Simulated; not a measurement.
# Charge states of P_N in GaN

P on an N site (P_N) in GaN (F4̄3m), in a supercell of 54 atoms. The energies are r²SCAN results of an electronic-structure code. Formation energies are given with chemical potentials of the pure elements. For N that is the N-rich limit. Other conditions shift all charge states alike, by an amount that depends on the compounds of P too. Each straight piece belongs to one charge state, whose charge is the slope; dots mark the transition levels.

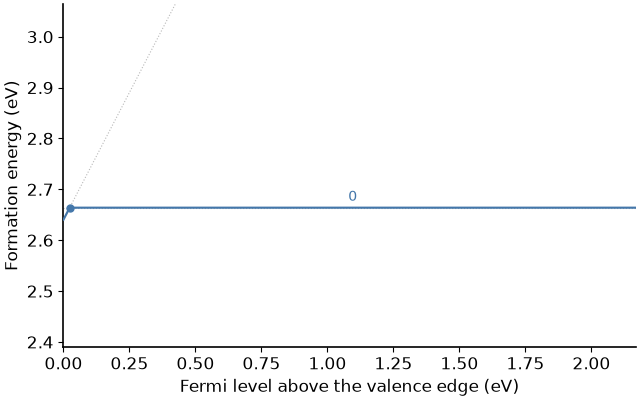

**Which charge state is the lowest with the Fermi level 1.7 eV above the valence edge, and what does the defect cost there?** 0, at 2.66 eV.

**Where is the level ε(+1/0)?** 0.02 eV above the valence edge, which is 2.14 eV below the conduction edge.

**Does it act as a donor or an acceptor when the Fermi level is in the middle of the gap?** Neither: it is neutral there.

Levels within about 0.2 eV of a band edge can't be told from shallow ones in a cell of 54 atoms. Charge states from +1 to −1 were run. In charge state −1 carriers would sit in a band of the host, so it is left out. The corrections for finite cell size reach 0.34 eV. The gap is 2.17 eV in r²SCAN, as a rule still less than the measured one. The chemical potential of P is that of the pure element; where a compound with the host's elements holds it more firmly, the true limit is lower, which raises all these energies alike and leaves the levels alone.

Values given without a source come from calculations.

Wall times in the study that this comes from, which may hold more runs than are used here, all on 4 threads of Arm Neoverse V1, shared host:

| run | level | formula | atoms | charge | k-mesh | cutoff | runs | wall time |
| --- | --- | --- | --- | --- | --- | --- | --- | --- |
| relaxation of atoms | r2SCAN, spin-polarised | Ga27PN26 | 54 | -1 | 2×2×2 | 500 eV | 1 | 12 min |
| relaxation of atoms | r2SCAN | Ga27PN26 | 54 | 0 | 2×2×2 | 500 eV | 1 | 5 min |
| relaxation of atoms | r2SCAN, spin-polarised | Ga27PN26 | 54 | +1 | 2×2×2 | 500 eV | 1 | 16 min |
| relaxation of atoms | r2SCAN | GaN | 2 | 0 | 6×6×6 | 500 eV | 1 | 1.5 s |
| SCF and fields at the nuclei, from a saved state | r2SCAN, spin-polarised | Ga27PN26 | 54 | -1 | 2×2×2 | 500 eV | 1 | 2.1 min |
| SCF, from a saved state | r2SCAN | Ga27PN26 | 54 | 0 | 2×2×2 | 500 eV | 3 | 56 to 89 s each |
| SCF and fields at the nuclei, from a saved state | r2SCAN, spin-polarised | Ga27PN26 | 54 | +1 | 2×2×2 | 500 eV | 1 | 1.9 min |
| SCF and bands | r2SCAN | GaN | 2 | 0 | 6×6×6 | 500 eV | 1 | 1.6 s |
| place-levels (post-processing) | r2SCAN | Ga27PN26 | 54 | 0 | – | – | 1 | 0.34 s |

Each time is that of one step. Some steps read the files of earlier runs, which need not all be listed here.
